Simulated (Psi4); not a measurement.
# Polarizability calculation, with input and output: CH₄Sb

The run: polarizability calculation of CH₄Sb, multiplicity 2. Method and program: B3LYP/def2-TZVP, UKS, core potentials def2 (Psi4 1.11).

The geometry comes from this level: PBE0-D4/def2-TZVP.

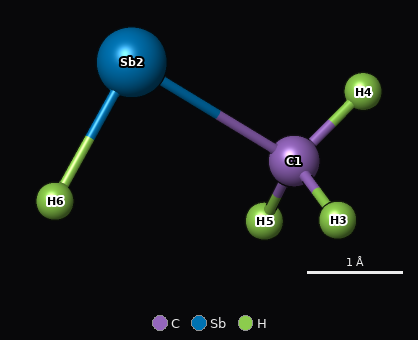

Fig. 1: The structure as given in the input (ball-and-stick view, seen at a tilt; atoms are numbered from 1 in the order of the input). Sticks mark near contacts. Bond lengths as drawn: C–H 1.09 Å, C–Sb 2.16 Å and H–Sb 1.72 Å.

### The input (calc.in)
```
memory 1600 MB

molecule {
  0 2
  C     -0.222200    -0.364200    -0.463900
  Sb     0.247900     0.031100     1.609100
  H     -0.906500     0.396400    -0.840600
  H     -0.691100    -1.344500    -0.542000
  H      0.690200    -0.349600    -1.060500
  H      0.924000     1.566800     1.251600
  units angstrom
  symmetry c1
}

set {
  reference uks
  puream true
  scf_type pk
  dft_radial_points 99
  dft_spherical_points 590
  maxiter 150
}

properties('b3lyp/def2-TZVP', properties=['dipole_polarizabilities'])
```

Run as:
```bash
psi4 calc.in calc.out -n 1
```

### The program's output
```
Psi4 1.11 release

   => Loading Basis Set <=

    Name: DEF2-TZVP
    Role: ORBITAL
    Keyword: BASIS

    !!!  WARNING: ECP capability is in beta. Please check occupations closely.  !!!

         ---------------------------------------------------------
                                   SCF
                              UKS Reference
                        1 Threads,   1525 MiB Core
         ---------------------------------------------------------

  ==> Geometry <==

    Molecular point group: c1
    Full point group: C1

    Geometry (in Angstrom), charge = 0, multiplicity = 2:

       Center              X                  Y                   Z               Mass
    ------------   -----------------  -----------------  -----------------  -----------------
         C           -0.421727969602    -0.361723748837    -1.835196940894    12.000000000000
         SB           0.048372030398     0.033576251163     0.237803059106   120.903812000000
         H           -1.106027969602     0.398876251163    -2.211896940894     1.007825032230
         H           -0.890627969602    -1.342023748837    -1.913296940894     1.007825032230
         H            0.490672030398    -0.347123748837    -2.431796940894     1.007825032230
         H            0.724472030398     1.569276251163    -0.119696940894     1.007825032230

  Running in c1 symmetry.

  Rotational constants: A =      2.75482  B =      0.24494  C =      0.23490 [cm^-1]
  Rotational constants: A =  82587.44452  B =   7343.12057  C =   7042.25718 [MHz]
  Nuclear repulsion =   65.498277813028523

  Charge       = 0
  Multiplicity = 2
  Electrons    = 33
  Nalpha       = 17
  Nbeta        = 16

  ==> Algorithm <==

  SCF Algorithm Type is PK.
  DIIS enabled.
  MOM disabled.
  Fractional occupation disabled.
  Guess Type is SAD.
  Energy threshold   = 1.00e-06
  Density threshold  = 1.00e-06
  Integral threshold = 1.00e-12

  ==> Primary Basis <==

  Basis Set: DEF2-TZVP
    Blend: DEF2-TZVP
    Number of shells: 43
    Number of basis functions: 105
    Number of Cartesian functions: 119
    Spherical Harmonics?: true
    Max angular momentum: 3

  Core potential: DEF2-TZVP
    Number of shells: 4
    Number of ECP primitives: 18
    Number of ECP core electrons: 28
    Max angular momentum: 3

  ==> DFT Potential <==

   => LibXC <=

    Version 7.1.2

   => Composite Functional: B3LYP <=

    B3LYP Hyb-GGA Exchange-Correlation Functional

    Deriv               =              1
    GGA                 =           TRUE
    Meta                =          FALSE

    Exchange Hybrid     =           TRUE
    MP2 Hybrid          =          FALSE

   => Exchange Functionals <=

    0.0800   Slater exchange
    0.7200         Becke 88

   => Exact (HF) Exchange <=

    0.2000               HF

   => Correlation Functionals <=

    0.1900   Vosko, Wilk & Nusair (VWN5_RPA)
    0.8100   Lee, Yang & Parr

   => LibXC Density Thresholds  <==

    XC_HYB_GGA_XC_B3LYP:  1.00E-15

   => Molecular Quadrature <=

    Radial Scheme          =       TREUTLER
    Pruning Scheme         =           NONE
    Nuclear Scheme         =       TREUTLER

    Blocking Scheme        =         OCTREE
    BS radius alpha        =              1
    Pruning alpha          =              1
    Radial Points          =             99
    Spherical Points       =            590
    Total Points           =         333619
    Total Blocks           =           2449
    Max Points             =            256
    Max Functions          =            105
    Weights Tolerance      =       1.00E-15

  ==> Integral Setup <==

  Using in-core PK algorithm.
   Calculation information:
      Number of atoms:                   6
      Number of AO shells:              43
      Number of primitives:             73
      Number of atomic orbitals:       119
      Number of basis functions:       105

      Integral cutoff                 1.00e-12
      Number of threads:                 1

  Performing in-core PK
  Using 30974790 doubles for integral storage.
  We computed 428397 shell quartets total.
  Whereas there are 447931 unique shell quartets.

  ==> DiskJK: Disk-Based J/K Matrices <==

    J tasked:                  Yes
    K tasked:                  Yes
    wK tasked:                  No
    Memory [MiB]:              927
    Schwarz Cutoff:          1E-12

  Cached 20.0% of DFT collocation blocks in 0.175 [GiB].

  Minimum eigenvalue in the overlap matrix is 1.2552248254E-03.
  Reciprocal condition number of the overlap matrix is 1.8458781297E-04.
    Using symmetric orthogonalization.

  ==> Pre-Iterations <==

  SCF Guess: Superposition of Atomic Densities via on-the-fly atomic UHF (no occupation information).

   -------------------------
    Irrep   Nso     Nmo
   -------------------------
     A        105     105
   -------------------------
    Total     105     105
   -------------------------

  ==> Iterations <==

                        Total Energy        Delta E     RMS |[F,P]|

   @UKS iter SAD:  -279.03124529459512   -2.79031e+02   0.00000e+00
   @UKS iter   1:  -280.35562128249398   -1.32438e+00   9.61266e-03 DIIS/ADIIS
   @UKS iter   2:  -280.05694133611172    2.98680e-01   1.15544e-02 DIIS/ADIIS
   @UKS iter   3:  -280.81873247227827   -7.61791e-01   1.96087e-03 DIIS/ADIIS
   @UKS iter   4:  -280.83738385924556   -1.86514e-02   7.02866e-04 DIIS/ADIIS
   @UKS iter   5:  -280.83949927261233   -2.11541e-03   9.56567e-05 DIIS
   @UKS iter   6:  -280.83953168431322   -3.24117e-05   3.74612e-05 DIIS
   @UKS iter   7:  -280.83953971031872   -8.02601e-06   6.94439e-06 DIIS
   @UKS iter   8:  -280.83953994111152   -2.30793e-07   2.12776e-06 DIIS
   @UKS iter   9:  -280.83953997642527   -3.53137e-08   6.53828e-07 DIIS
  Energy and wave function converged.

  ==> Post-Iterations <==

   Electrons on quadrature grid:
      Nalpha   =   17.0000007077 ; deviation = 7.077e-07
      Nbeta    =   16.0000007676 ; deviation = 7.676e-07
      Ntotal   =   33.0000014752 ; deviation = 1.475e-06

   @Spin Contamination Metric:   3.049936350E-03
   @S^2 Expected:                7.500000000E-01
   @S^2 Observed:                7.530499364E-01
   @S   Expected:                5.000000000E-01
   @S   Observed:                5.000000000E-01

    Orbital Energies [Eh]
    ---------------------

    Alpha Occupied:

       1A    -10.172330     2A     -5.705313     3A     -3.934652
       4A     -3.931230     5A     -3.927646     6A     -1.290936
       7A     -1.289831     8A     -1.286678     9A     -1.286677
      10A     -1.283668    11A     -0.702288    12A     -0.539800
      13A     -0.415646    14A     -0.414664    15A     -0.319824
      16A     -0.272370    17A     -0.206112

    Alpha Virtual:

      18A     -0.015744    19A      0.019362    20A      0.067180
      21A      0.091050    22A      0.091635    23A      0.133924
      24A      0.135230    25A      0.147041    26A      0.167477
      27A      0.180524    28A      0.186595    29A      0.199299
      30A      0.250250    31A      0.277890    32A      0.285798
      33A      0.346231    34A      0.386944    35A      0.408187
      36A      0.448905    37A      0.455259    38A      0.471054
      39A      0.587335    40A      0.637837    41A      0.648434
      42A      0.726745    43A      0.734066    44A      0.741891
      45A      0.776245    46A      0.780808    47A      0.801349
      48A      0.928996    49A      0.953406    50A      0.973749
      51A      0.993418    52A      1.047107    53A      1.054721
      54A      1.138345    55A      1.202410    56A      1.203487
      57A      1.231309    58A      1.244818    59A      1.264681
      60A      1.480307    61A      1.518846    62A      1.525628
      63A      1.530563    64A      1.670874    65A      1.672360
      66A      1.839295    67A      1.872361    68A      1.905283
      69A      2.001838    70A      2.069232    71A      2.111660
      72A      2.144157    73A      2.315627    74A      2.333836
      75A      2.344408    76A      2.388009    77A      2.389599
      78A      2.409959    79A      2.451375    80A      2.521206
      81A      2.528250    82A      2.562825    83A      2.563808
      84A      2.645585    85A      2.706357    86A      2.836779
      87A      3.075432    88A      3.080204    89A      3.134362
      90A      3.231882    91A      3.248367    92A      3.341517
      93A      3.457692    94A      3.506266    95A      3.513072
      96A      3.779651    97A      4.189768    98A      4.192417
      99A      4.390854   100A     22.088471   101A     39.121698
     102A     39.187314   103A     39.294848   104A     40.083279
     105A    112.327172

    Beta Occupied:

       1A    -10.172521     2A     -5.702863     3A     -3.930487
       4A     -3.928774     5A     -3.926978     6A     -1.286208
       7A     -1.285536     8A     -1.284842     9A     -1.281922
      10A     -1.281817    11A     -0.699866    12A     -0.518948
      13A     -0.414825    14A     -0.410565    15A     -0.317236
      16A     -0.264445

    Beta Virtual:

      17A     -0.112851    18A     -0.011541    19A      0.027098
      20A      0.068013    21A      0.091980    22A      0.096379
      23A      0.137568    24A      0.148231    25A      0.153172
      26A      0.180519    27A      0.188179    28A      0.192628
      29A      0.220332    30A      0.256969    31A      0.281142
      32A      0.296678    33A      0.354525    34A      0.388220
      35A      0.413903    36A      0.453022    37A      0.457541
      38A      0.474235    39A      0.589195    40A      0.648910
      41A      0.655639    42A      0.748564    43A      0.754920
      44A      0.757787    45A      0.785026    46A      0.789375
      47A      0.826131    48A      0.939572    49A      0.961500
      50A      0.976889    51A      1.001795    52A      1.048956
      53A      1.066443    54A      1.146923    55A      1.214651
      56A      1.222187    57A      1.249746    58A      1.254967
      59A      1.269319    60A      1.480309    61A      1.520450
      62A      1.526966    63A      1.531238    64A      1.671287
      65A      1.673982    66A      1.840985    67A      1.875307
      68A      1.906015    69A      2.003108    70A      2.069580
      71A      2.114392    72A      2.144647    73A      2.317533
      74A      2.336313    75A      2.345949    76A      2.397930
      77A      2.399126    78A      2.416465    79A      2.457614
      80A      2.524486    81A      2.536499    82A      2.564671
      83A      2.565916    84A      2.647410    85A      2.706631
      86A      2.837439    87A      3.075380    88A      3.079627
      89A      3.134953    90A      3.233204    91A      3.247958
      92A      3.341730    93A      3.459028    94A      3.506607
      95A      3.512633    96A      3.784384    97A      4.190373
      98A      4.193880    99A      4.391335   100A     22.088297
     101A     39.125393   102A     39.187474   103A     39.295044
     104A     40.085051   105A    112.318648

    Final Occupation by Irrep:
              A
    DOCC [    16 ]
    SOCC [     1 ]
    NA   [    17 ]
    NB   [    16 ]

  @UKS Final Energy:  -280.83953997642527

   => Energetics <=

    Nuclear Repulsion Energy =             65.4982778130285226
    One-Electron Energy =                -603.8540430947820141
    Two-Electron Energy =                 278.8930952349006702
    DFT Exchange-Correlation Energy =     -21.3768699295724218
    Empirical Dispersion Energy =           0.0000000000000000
    VV10 Nonlocal Energy =                  0.0000000000000000
    Total Energy =                       -280.8395399764252716

  UHF NO Occupations:
  HONO-2 :   15  A 1.9996976
  HONO-1 :   16  A 1.9990152
  HONO-0 :   17  A 1.0000000
  LUNO+0 :   18  A 0.0009848
  LUNO+1 :   19  A 0.0003024
  LUNO+2 :   20  A 0.0001833
  LUNO+3 :   21  A 0.0000257

Computation Completed

Properties will be evaluated at   0.000000,   0.000000,   0.000000 [a0]

Properties computed using the B3LYP density matrix

 Multipole Moments:

 ------------------------------------------------------------------------------------
     Multipole            Electronic (a.u.)      Nuclear  (a.u.)        Total (a.u.)
 ------------------------------------------------------------------------------------

 L = 1.  Multiply by 2.5417464519 to convert [e a0] to [Debye]
 Dipole X            :          4.0596189           -4.1561181           -0.0964992
 Dipole Y            :          1.9749113           -2.1147617           -0.1398504
 Dipole Z            :         22.8673442          -23.0894279           -0.2220837
 Magnitude           :                                                    0.2796273

 ------------------------------------------------------------------------------------

         ---------------------------------------------------------
                       CPSCF Linear Response Solver
         ---------------------------------------------------------

   ==> Requested Responses <==

    Dipole polarizabilities

   ==> Coupled-Perturbed UKS Solver <==

    Maxiter             =         100
    Convergence         =   1.000E-06
    Number of equations =           6
   -----------------------------------------------------
     Iter   Residual RMS      Max RMS  Remain  Time [s]
   -----------------------------------------------------
    Guess      2.992e+00    3.066e+00       3         4
        1      1.098e+00    1.249e+00       3         9
        2      3.057e-01    3.634e-01       3        13
        3      1.153e-01    1.180e-01       3        17
        4      2.701e-02    3.130e-02       3        22
        5      8.692e-03    1.058e-02       3        26
        6      2.690e-03    3.847e-03       3        30
        7      9.127e-04    1.309e-03       3        35
        8      3.365e-04    4.472e-04       3        39
        9      7.665e-05    8.513e-05       3        44
       10      1.840e-05    2.120e-05       3        48
       11      4.602e-06    5.615e-06       3        52
       12      1.768e-06    2.048e-06       3        57
       13      6.076e-07    7.956e-07       0        61
   -----------------------------------------------------

    Solver has converged.

   ==> Response Properties <==

    => Dipole polarizabilities <=

              X          Y          Z
    ----- ---------- ---------- ----------
      X     44.85694    4.61721    4.05687
      Y      4.61721   51.14727    2.61050
      Z      4.05687    2.61050   62.77207

	total time  =         76 seconds =       1.27 minutes

    Psi4 run time: 0:01:15.67
```

### Key numbers

- outcome: converged
- total energy: −280.839540 hartree
- basis functions: 105
- ⟨S²⟩: 0.753
- dipole moment: 0.71 D
- hardware: 1 thread of Intel Xeon (Granite Rapids), 16 GiB of memory available, shared host
- wall time: 77 s
- peak memory: 0.65 GiB
